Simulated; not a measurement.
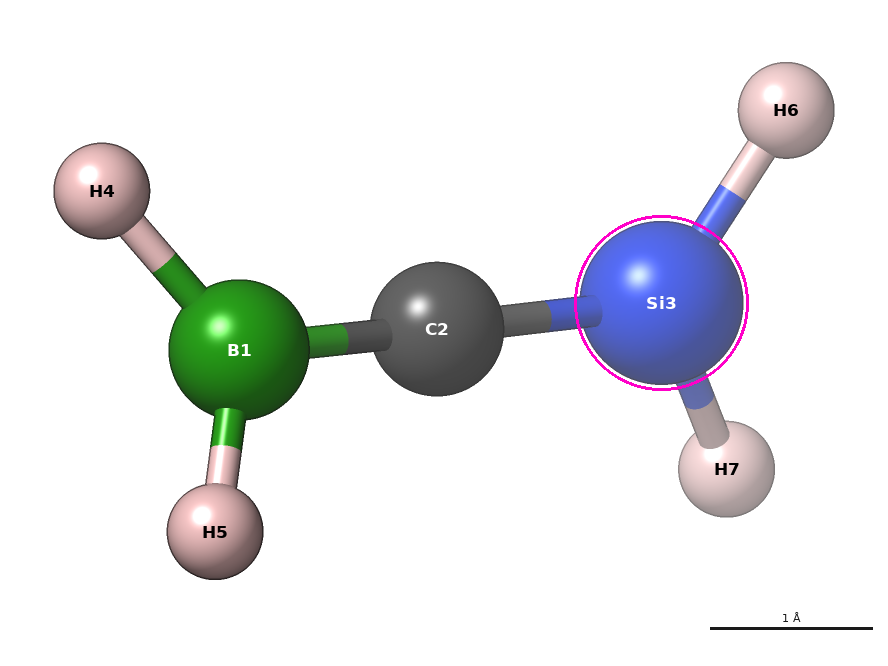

Simulated data, not a measurement (program: the program).

Orthographic view. Depth is shown by fading: the farther an atom, the more it takes the colour of the background. Charge 0, doublet. Geometry: atoms displaced at random (about 0.06 Å) from a stationary point of PBE0-D4.

Q: Which atoms are bonded to the circled atom?

A: The circled atom is Si3; it is bonded to C2, H6, H7.

Q: Which atom is farthest from the viewer?

A: H7, 1.8 Å behind the mean position.

Q: What is the shortest path along bonds from the circled atom to H4?

A: Si3–C2–B1–H4, 3 bonds; through space the two are 4.02 Å apart.

The PBE-D4/def2-TZVPP run behind this (7 atoms in its input) took 2.5 s of wall time on 2 threads of Arm Neoverse V2. The host was shared with other jobs. The program was a development build.
